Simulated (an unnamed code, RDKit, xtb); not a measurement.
# GaPNH2F2: from the formula to a structure

Task: start from the formula GaPNH2F2 (odd number of electrons), draw up candidate structures, narrow them down in stages, and characterise the one that lies lowest at 298.15 K.

Plan: many cheap relaxations first (GFN2-xTB), then density-functional screening, relaxation at B3LYP-D3(BJ)/def2-SVP, vibrations and a final energy. The numbers are computed, not measured.

5 further runs of the same task are left out: 5 set aside as unsound or not needed.

## 1. Possible bonding patterns

All bonding patterns within simple valence rules are listed by program: one Lewis structure each, at most two rings and one unusual centre or charged pair. O–O, O–halogen and N–halogen bonds and N–N–N chains are not drawn. That gives 45 candidates.

c001 [N]=[P@@+](F)[GaH2-][F]; c011 N[P][Ga]([F])[F]; c070 F[P@H][NH][Ga][F]; c093 N=[P@H](F)[Ga][F]; c114 [N]=[P@H](F)[GaH][F]; c120 [N]=[P@@H+][GaH-]([F])[F]; c214 F[P@]1=[NH+][Ga@@H-]1[F]; c225 F[P@@H+]1[N][Ga@@H-]1[F]; c254 [NH][P@](F)[GaH][F]; c256 N[P@](F)[Ga][F]; c265 [F][Ga-]1([F])[NH+]=[P@H]1; c321 F[P][NH][GaH][F]; c329 N=[P](F)(F)[GaH]; c346 N[P](F)(F)[Ga]; c359 [F][Ga-]1([F])[NH2+][P]1; c364 F[P]#[N+][GaH2-][F]; c404 F[P@@]1=[NH+][Ga@H-]1[F]; c408 FP(F)[N][GaH2]; c412 [F][Ga-]1([F])[N][P@H2+]1; c454 [F][Ga]([F])[N]P; c461 [F][GaH-]([F])[N+]#[PH]; c489 F[P]1(F)[NH][GaH]1; c490 F[P@]1=[NH+][Ga@H-]1[F]; c506 [F][Ga]([F])[NH][PH]; c512 F[P@@H]1[NH][Ga]1[F]; c519 [NH][Ga]([F])[P@H]F; c532 F[P+]1(F)[N][GaH2-]1; c548 F[P@H2+][N-][Ga][F]; c558 [N]=[P](F)(F)[GaH2]; c588 F[P@@]1=[NH+][Ga@@H-]1[F]; c607 [F][GaH-]([F])[NH+]=[P]; c611 [NH][P@H][Ga]([F])[F]; c634 [NH-][Ga+][PH](F)F; c653 [NH2][Ga][P](F)F; c692 F[P-][NH2+][Ga][F]; c732 [N]=[P@+](F)[GaH2-][F]; c752 F[PH](F)[NH][Ga]; c795 F[P@H+]1[N][Ga@@H-]1[F]; c869 F[P@H][N][GaH][F]; c876 [N]=[P@H+][GaH-]([F])[F]; and 5 more.

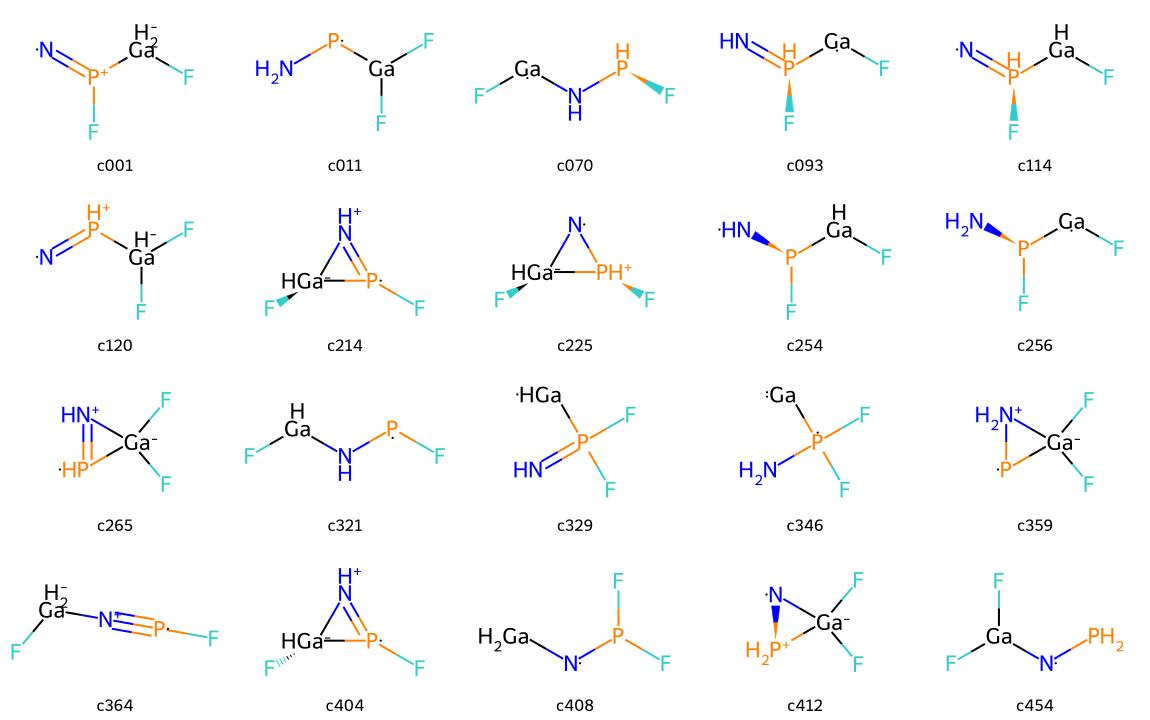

Structural formulas of the candidates (the first 20).

Candidates are built by distance geometry, with a force field where one applies, in up to four conformers (letters a to d). 7 starts with atoms placed at random are added, to find patterns that the rules miss.

## 2. Search with GFN2-xTB

All 133 starts are relaxed the same way. One of them, c877b (enumerated, embedded by distance geometry), in full:

The input, start.xyz:

```xyz
7
c877b
F     -0.166714     0.178518    -0.397434
F     -1.712605     0.664620     1.923791
Ga     1.446091     2.323058     2.183744
N      1.024843     0.288583     2.269898
P     -0.384217    -0.146259     1.250534
H      1.970353     0.139972     1.736275
H      2.388511     3.215599     1.472919
```

The run is started by

```sh
$ xtb start.xyz --gfn 2 --opt --uhf 1
```

What it wrote, cut to the lines that bear on the results:

```text
* xtb version 6.7.1
[...]
          :  # basis functions                  34          :
[...]
          :  # electrons                        29          :
[...]
          :  Hamiltonian                  GFN2-xTB          :
[...]
          :  net charge                          0          :
          :  unpaired electrons                  1          :
[...]
   *** convergence criteria satisfied after 11 iterations ***
[...]
   *** GEOMETRY OPTIMIZATION CONVERGED AFTER 36 ITERATIONS ***
[...]
   *** convergence criteria satisfied after 3 iterations ***
[...]
         ::                     SUMMARY                     ::
         :::::::::::::::::::::::::::::::::::::::::::::::::::::
         :: total energy             -17.211674610365 Eh    ::
         :: gradient norm              0.000459325628 Eh/a0 ::
         :: HOMO-LUMO gap              3.667312983255 eV    ::
         ::.................................................::
         :: SCC energy               -17.259862326440 Eh    ::
         :: -> isotropic ES            0.049252513648 Eh    ::
         :: -> anisotropic ES          0.000503878174 Eh    ::
         :: -> anisotropic XC          0.002383428044 Eh    ::
         :: -> dispersion             -0.004774166068 Eh    ::
         :: repulsion energy           0.048187716075 Eh    ::
         :: add. restraining           0.000000000000 Eh    ::
         :: total charge              -0.000000000000 e     ::
         :::::::::::::::::::::::::::::::::::::::::::::::::::::
[...]
        15        1.0000           -0.3560216              -9.6878 (HOMO)
        16                         -0.2212503              -6.0205 (LUMO)
[...]
          | TOTAL ENERGY              -17.211674610365 Eh   |
          | GRADIENT NORM               0.000459325628 Eh/α |
          | HOMO-LUMO GAP               3.667312983255 eV   |
           -------------------------------------------------
[...]
```

## 3. Distinct minima at GFN2-xTB

133 of the 133 relaxations converged; 58 ended on a minimum already found. 75 distinct structures remain, the lowest 22 here:

```
label             start            SMILES after     spin  energy (kcal/mol)           note
c256b             drawn           N[P]F.[F][Ga]  doublet                0.0  loosely bound
 c521            random           N[P]F.[F][Ga]  doublet                0.9     fell apart
c692d             drawn         N[P@](F)[Ga][F]  doublet                1.1  bonds changed
c346a             drawn         N[P@](F)[Ga][F]  doublet                1.1  bonds changed
c692c             drawn  [NH2][P]([F])[Ga][F] ‡  doublet                3.1  bonds changed
c256c             drawn           N[P]F.[F][Ga]  doublet                3.7  loosely bound
c256d             drawn           N[P]F.[F][Ga]  doublet                3.8  loosely bound
c011a             drawn        N[P][Ga]([F])[F]  doublet                9.3               
c070a             drawn       F[P@H][NH][Ga][F]  doublet               12.5               
c070b             drawn       F[P@H][NH][Ga][F]  doublet               12.5               
c752b             drawn       F[P@H][NH][Ga][F]  doublet               16.1  bonds changed
 c076            random       F[P@H][NH][Ga][F]  doublet               16.2               
c512a             drawn       F[P@H][NH][Ga][F]  doublet               16.8  bonds changed
c093b             drawn       N=[P@H](F)[Ga][F]  doublet               18.2               
c093c             drawn          [F][Ga].[NH]PF  doublet               18.9  loosely bound
c093a             drawn  [NH][PH]([F])[Ga][F] ‡  doublet               19.1               
c093d             drawn       N=[P@H](F)[Ga][F]  doublet               19.3               
c506d  drawn and random    [F][Ga]([F])[NH][PH]  doublet               21.3               
c506a             drawn    [F][Ga]([F])[NH][PH]  doublet               21.3               
c611b             drawn   [NH][P@H][Ga]([F])[F]  doublet               23.0               
c321a             drawn        F[P][NH][GaH][F]  doublet               24.1               
c321d             drawn        F[P][NH][GaH][F]  doublet               24.1
```

‡ marks the bonded skeleton alone, with all bonds drawn single: no Lewis structure was assigned that passes a check against the bond lengths.

GFN2-xTB has no spin polarisation, so it can't rank spin states and is rough for open shells.

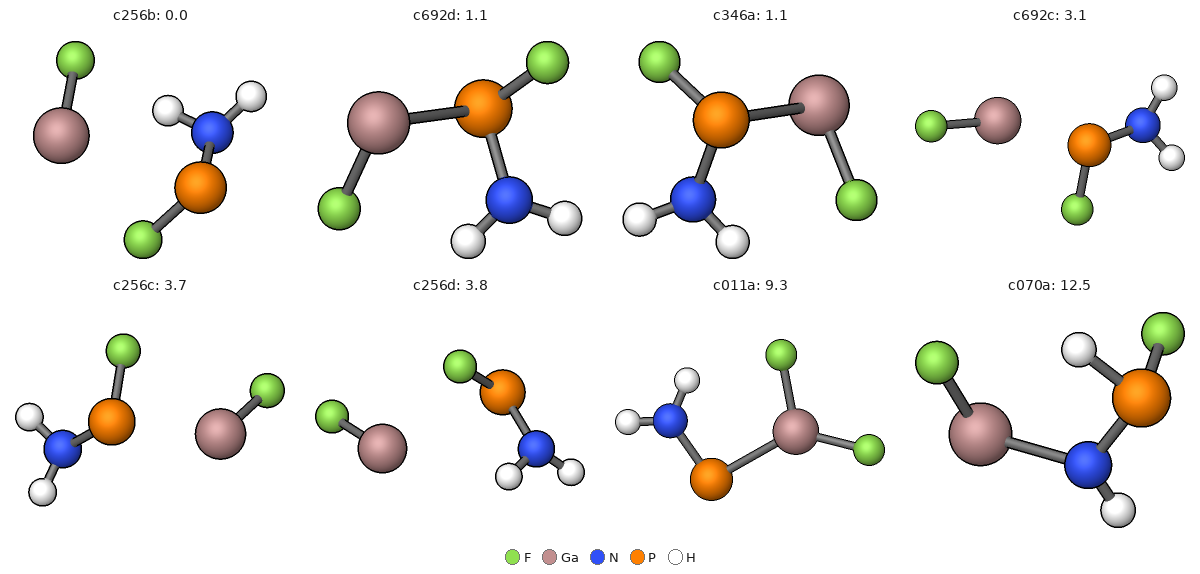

The 8 lowest minima that did not fall apart, with their GFN2-xTB energies in kcal/mol.

## 4. Screening with a density functional

A choice of the minima (the low ones first, few conformers of a pattern, up to a cap) and the lowest that fell apart get a single point at r2SCAN-D4/def2-SVP on the tight-binding geometry, and one at HF/STO-3G for comparison. Within 30 kcal/mol but not screened, among others: c256c, c256d, c752b, c076, c512a, c607a, c750, c265a, c506c, c892b and 3 more. The first, c256b:

The input, input.yaml:

```yaml
crystal:
  periodic: [false, false, false]
  atoms:
    - {symbol: F, position_ang: [0.619558, -0.643152, 3.517374]}
    - {symbol: F, position_ang: [2.372152, 2.525696, 3.429855]}
    - {symbol: Ga, position_ang: [2.903663, 0.927987, 4.196535]}
    - {symbol: "N", position_ang: [0.744955, 0.827830, 1.554597]}
    - {symbol: P, position_ang: [1.538994, -0.520912, 2.134117]}
    - {symbol: H, position_ang: [0.995167, 1.105747, 0.618566]}
    - {symbol: H, position_ang: [0.683701, 1.627017, 2.180255]}
basis:
  gaussian:
    orbitals: def2-SVP
magnetization:
  spin_polarized: true
  initial_magnetization: 1
hamiltonian:
  xc: r2scan
  dispersion: d4
scf:
  lower_state_search: off
output: {orbitals: {seedname: orbitals}}
```

The run is started by

```sh
$ dft run input.yaml --threads 2 --pin off --max-ram 4350MiB --events-out events.jsonl --progress --plain --runs-dir runs
```

What it wrote, cut to the lines that bear on the results:

```text
Warning: RAYON_NUM_THREADS=2 ignored (pool sized by the plan → 2); use --threads N
Functional definition: r2SCAN
  name "r2SCAN"
[...]
1146 factors; their error is unknown
[...]
mean field -68605.45271886 eV, -2521.2038849721 hartree, gradient 5.1e-6 eV, S^2 0.762301; 0 other end points of the search recorded, 0 dependent functions left out
reference -68605.45273191 eV, -2521.2038854518 hartree; 37, 36 occupied and 65, 66 virtual orbitals, 1146 factors
Total energy: -68605.49532062 eV, -2521.2054505578 hartree
Checks for a lower state left out: stability, starts, cluster_reference, orbital_swaps, neighbouring_geometries, increment
```

Run time: 1.3 s. Hardware: 2 threads of AMD EPYC 9R45 (Zen 5), shared host.

Relative energies in kcal/mol, each column from its lowest structure that stays in one piece:

```
label                  SMILES     spin  GFN2-xTB  HF/STO-3G  r2SCAN-D4/def2-SVP
c011a        N[P][Ga]([F])[F]  doublet       9.3       17.2                 0.0
c321d        F[P][NH][GaH][F]  doublet      24.1       31.4                14.2
c321a        F[P][NH][GaH][F]  doublet      24.1       30.4                14.4
c256b           N[P]F.[F][Ga]  doublet       0.0       15.7                16.6
c692d         N[P@](F)[Ga][F]  doublet       1.1       11.3                17.1
c346a         N[P@](F)[Ga][F]  doublet       1.1       11.6                17.2
 c521           N[P]F.[F][Ga]  doublet       0.9       15.5                17.5
c070a       F[P@H][NH][Ga][F]  doublet      12.5        0.0                22.1
c070b       F[P@H][NH][Ga][F]  doublet      12.5        0.0                22.2
c692c  [NH2][P]([F])[Ga][F] ‡  doublet       3.1       15.6                22.3
c611b   [NH][P@H][Ga]([F])[F]  doublet      23.0       60.1                32.5
c506a    [F][Ga]([F])[NH][PH]  doublet      21.3       74.8                34.8
c506d    [F][Ga]([F])[NH][PH]  doublet      21.3       76.9                36.4
c093d       N=[P@H](F)[Ga][F]  doublet      19.3       62.1                44.8
c093a  [NH][PH]([F])[Ga][F] ‡  doublet      19.1       72.1                46.7
c093b       N=[P@H](F)[Ga][F]  doublet      18.2       59.2                49.0
c093c          [F][Ga].[NH]PF  doublet      18.9       74.0                53.5
```

‡ marks the bonded skeleton alone, with all bonds drawn single: no Lewis structure was assigned that passes a check against the bond lengths.

Measured from c011a, GFN2-xTB misplaces c093c by 44 kcal/mol against r2SCAN-D4/def2-SVP, so minima dropped on its energies alone could hide the lowest isomer.

## 5. Patterns that tight binding lost

Some ordinary bonding patterns rearranged or fell apart under GFN2-xTB. Their starts are relaxed at r2SCAN-D4/def2-SVP instead (label ending in r). The first, c512ar:

The input, input.yaml:

```yaml
basis:
  gaussian: {orbitals: def2-SVP}
crystal:
  periodic: [false, false, false]
  atoms:
    - {symbol: F, position_ang: [-0.382122, -0.344755, 2.525607]}
    - {symbol: F, position_ang: [1.031571, 2.675647, 2.524940]}
    - {symbol: Ga, position_ang: [2.473462, 1.665224, 1.728537]}
    - {symbol: "N", position_ang: [1.810449, 1.064552, 3.568964]}
    - {symbol: P, position_ang: [0.907858, 0.657963, 2.114159]}
    - {symbol: H, position_ang: [1.773389, -0.016146, 1.233743]}
    - {symbol: H, position_ang: [2.214504, 0.172303, 3.943845]}
magnetization: {spin_polarized: true, initial_magnetization: 1}
hamiltonian: {xc: r2scan, dispersion: d4}
relax: {f_tol: 0.01}
output: {orbitals: {seedname: orbitals}}
```

The run is started by

```sh
$ dft run input.yaml --threads 2 --pin off --max-ram 4350MiB --events-out events.jsonl --progress --plain --runs-dir runs
```

What it wrote, cut to the lines that bear on the results:

```text
Warning: RAYON_NUM_THREADS=2 ignored (pool sized by the plan → 2); use --threads N
[...]
[... 2 set-up lines as earlier in the session ...]
[...]
1146 factors; their error is unknown
[...]
mean field -68598.45360967 eV, -2520.9466724533 hartree, gradient 1.8e-5 eV, S^2 0.759582; 4 other end points of the search recorded, 0 dependent functions left out
[...]
reference -68598.45362154 eV, -2520.9466728898 hartree; 37, 36 occupied and 65, 66 virtual orbitals, 1146 factors
[...]
Atom 2 at     3.078090     2.419143     2.711538 Å, force    -0.000224    -0.000094    -0.000089 eV/Å
Atom 3 at     2.019377     0.788133     3.208603 Å, force     0.000109    -0.000189     0.000345 eV/Å
Atom 4 at     0.651059     0.734272     2.302117 Å, force    -0.000387    -0.000297     0.000486 eV/Å
Atom 5 at     0.765406     0.183024     0.997669 Å, force     0.000591     0.000464    -0.000564 eV/Å
Atom 6 at     2.122331     0.038375     3.892984 Å, force    -0.000057     0.000279    -0.000588 eV/Å
Dipole moment:     0.076709    -0.188361     0.063591 e Å
```

Wall time 40 s (2 threads of AMD EPYC 9R45 (Zen 5), shared host).

Energies at r2SCAN-D4/def2-SVP after that relaxation, from the lowest structure of the screen (which was not relaxed at this level):

```
 label                    SMILES     spin  energy (kcal/mol)
c512ar    [F][PH]1[NH][Ga][F]1 ‡  doublet               25.3
c359ar  [F][Ga-]1([F])[NH2+][P]1  doublet                7.3
```

‡ marks the bonded skeleton alone, with all bonds drawn single: no Lewis structure was assigned that passes a check against the bond lengths.

## 6. Refinement at B3LYP-D3(BJ)/def2-SVP

6 candidates are relaxed at B3LYP-D3(BJ)/def2-SVP (chosen among the lowest in one piece). The first, c011a:

The input, input.yaml:

```yaml
crystal:
  periodic: [false, false, false]
  atoms:
    - {symbol: F, position_ang: [0.543322, 3.128103, 3.898914]}
    - {symbol: F, position_ang: [3.361926, 3.788883, 3.160605]}
    - {symbol: Ga, position_ang: [2.070482, 2.563456, 3.090912]}
    - {symbol: "N", position_ang: [0.274906, 0.215126, 2.920253]}
    - {symbol: P, position_ang: [1.762615, 0.386869, 2.174991]}
    - {symbol: H, position_ang: [-0.255956, -0.627299, 2.771709]}
    - {symbol: H, position_ang: [-0.271947, 1.005791, 3.236543]}
basis:
  gaussian: {orbitals: def2-SVP}
magnetization: {spin_polarized: true, initial_magnetization: 1}
hamiltonian: {xc: {name: B3LYP}, dispersion: d3bj}
relax: {f_tol: 0.003}
```

The run is started by

```sh
$ dft run input.yaml --threads 2 --pin off --max-ram 4350MiB --events-out events.jsonl --progress --plain --runs-dir runs
```

What it wrote, cut to the lines that bear on the results:

```text
Warning: RAYON_NUM_THREADS=2 ignored (pool sized by the plan → 2); use --threads N
[...]
Functional definition: B3LYP
  name "B3LYP"
[...]
1053 factors; integrals over basis functions are off by at most 2.8e-4 eV
[...]
mean field -68611.80810783 eV, -2521.4374412087 hartree, gradient 7.1e-5 eV, S^2 0.753305; 0 other end points of the search recorded, 0 dependent functions left out
[...]
Atom 2 at     2.036187     2.544544     3.093625 Å, force     0.000103     0.000257    -0.000088 eV/Å
Atom 3 at     0.249371     0.266503     2.847810 Å, force     0.000781     0.000125    -0.000241 eV/Å
Atom 4 at     1.851919     0.408153     2.280011 Å, force    -0.000412     0.000065     0.000240 eV/Å
Atom 5 at    -0.268646    -0.593020     2.694193 Å, force    -0.000203     0.000026     0.000032 eV/Å
Atom 6 at    -0.252567     0.998453     3.347391 Å, force    -0.000144    -0.000049     0.000115 eV/Å
Dipole moment:    -0.366681    -0.664591    -0.132077 e Å
```

It took 17 s on 2 threads of AMD EPYC 9R45 (Zen 5), shared host.

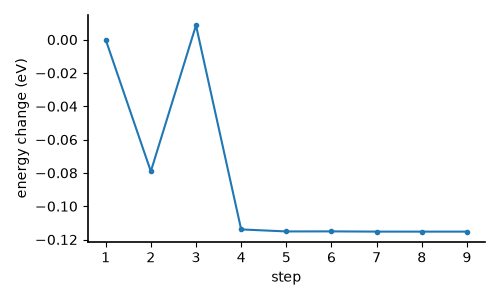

Energy along the run, all evaluated steps.

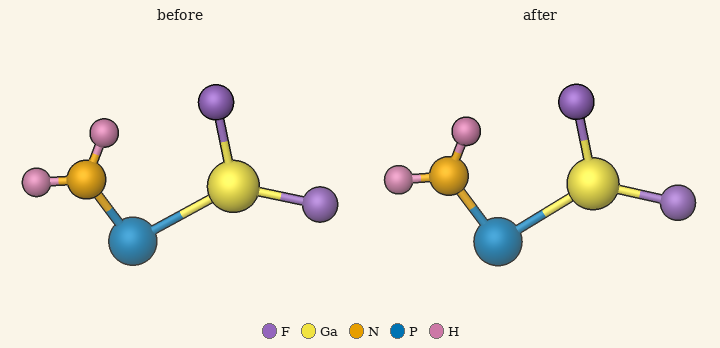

Before and after, at one scale.

After the run. Bond lengths: F1–Ga3 1.776 Å, F2–Ga3 1.751 Å, Ga3–P5 2.293 Å, N4–P5 1.706 Å, N4–H6 1.015 Å, N4–H7 1.018 Å. Angles: F1–Ga3–F2 113.5°, F1–Ga3–P5 112.5°, F2–Ga3–P5 134.0°, Ga3–P5–N4 92.0°, P5–N4–H6 119.9°, P5–N4–H7 124.5°, H6–N4–H7 115.5°.

## 7. The relaxed candidates

```
 label     spin  r2SCAN-D4/def2-SVP (kcal/mol)  B3LYP-D3(BJ)/def2-SVP, relaxed (kcal/mol)  time                                  note
 c011a  doublet                            0.0                                        0.0  17 s                                      
 c256b  doublet                           16.6                                        6.7  41 s            fell apart (N[P]F.[F][Ga])
 c692d  doublet                           17.1                                        9.2  36 s            fell apart (N[P]F.[F][Ga])
c359ar  doublet                            7.3                                       11.8  16 s                                      
 c321a  doublet                           14.4                                       13.7  23 s                 same minimum as c321d
 c321d  doublet                           14.2                                       13.7  22 s  rearranged to [F][GaH]1[NH][P][F]1 ‡
```

‡ marks the bonded skeleton alone, with all bonds drawn single: no Lewis structure was assigned that passes a check against the bond lengths.

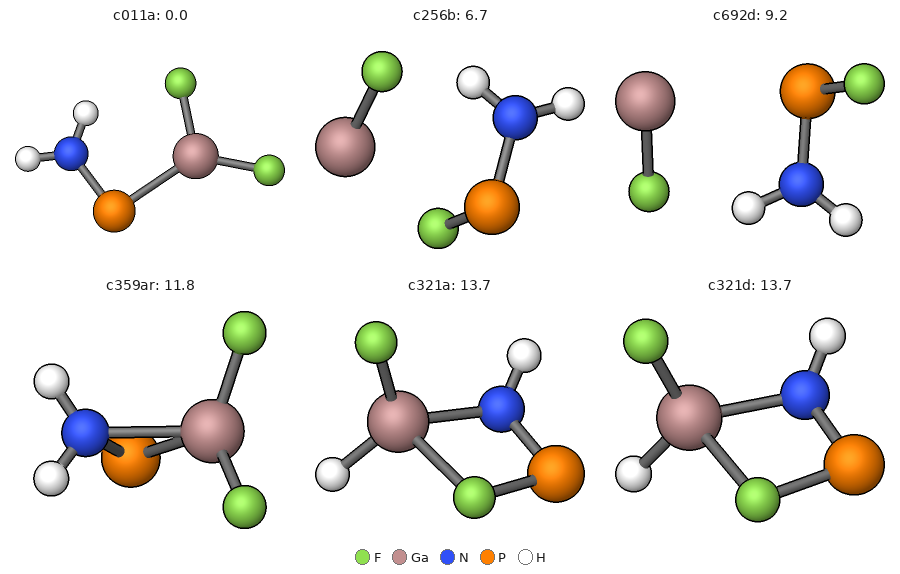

The relaxed structures, with energies at B3LYP-D3(BJ)/def2-SVP in kcal/mol.

## 8. Harmonic analysis of the finalists

The lowest few in one piece go on as finalists (c256b, c692d drop out). Harmonic vibrations at B3LYP-D3(BJ)/def2-SVP test each finalist and give the zero-point energy and the thermal terms. The first, c011a:

The input, input.yaml:

```yaml
crystal:
  periodic: [false, false, false]
  atoms:
    - symbol: F
      position_ang: [0.553989, 3.095216, 3.901427]
    - symbol: F
      position_ang: [3.315095, 3.741081, 3.089470]
    - symbol: Ga
      position_ang: [2.036187, 2.544544, 3.093625]
    - symbol: N
      position_ang: [0.249371, 0.266503, 2.847810]
    - symbol: P
      position_ang: [1.851919, 0.408153, 2.280011]
    - symbol: H
      position_ang: [-0.268646, -0.593020, 2.694193]
    - symbol: H
      position_ang: [-0.252567, 0.998453, 3.347391]
basis:
  gaussian: {orbitals: def2-SVP}
phonons: {}
magnetization: {spin_polarized: true, initial_magnetization: 1}
hamiltonian: {xc: {name: B3LYP}, dispersion: d3bj}
scf: {lower_state_search: off}
```

The run is started by

```sh
$ dft run input.yaml --threads 2 --pin off --max-ram 4350MiB --events-out events.jsonl --progress --plain --runs-dir runs
```

What it wrote, cut to the lines that bear on the results:

```text
Warning: RAYON_NUM_THREADS=2 ignored (pool sized by the plan → 2); use --threads N
[... 2 set-up lines as earlier in the session ...]
[...]
1056 factors; integrals over basis functions are off by at most 3.3e-4 eV
[...]
mean field -68611.91956565 eV, -2521.4415372082 hartree, gradient 8.2e-6 eV, S^2 0.753206; 0 other end points of the search recorded, 0 dependent functions left out
[...]
Atom 5 at    -0.268646    -0.593020     2.694193 Å, force    -0.000215     0.000001     0.000027 eV/Å
Atom 6 at    -0.252567     0.998453     3.347391 Å, force    -0.000136    -0.000032     0.000119 eV/Å
Dipole moment:    -0.366681    -0.664591    -0.132077 e Å
Vibrations: 83.05 96.92 147.13 194.86 236.79 298.18 376.19 437.51 658.77 714.66 850.66 927.22 1545.50 3527.86 3656.92 cm⁻¹, zero-point energy 0.852528 eV
Checks for a lower state left out: stability, starts, cluster_reference, orbital_swaps, neighbouring_geometries, increment
```

Wall time 43 s (2 threads of AMD EPYC 9R45 (Zen 5), shared host).

## 9. Thermal terms of the finalists

At 298.15 K and 1 atm, ideal gas, rigid rotor and harmonic oscillator:

```
 label                    SMILES     spin  point group  lowest mode (cm⁻¹)  zero-point (kcal/mol)  G − E (kcal/mol)
 c011a          N[P][Ga]([F])[F]  doublet           Cs                  83                   19.7              -1.4
c359ar  [F][Ga-]1([F])[NH2+][P]1  doublet           Cs                  62                   19.6              -1.4
 c321d    [F][GaH]1[NH][P][F]1 ‡  doublet           C1                  91                   17.1              -3.8
```

Chiral structures get −RT ln 2 for their mirror image.

‡ marks the bonded skeleton alone, with all bonds drawn single: no Lewis structure was assigned that passes a check against the bond lengths.

[end of part 1 of 2]
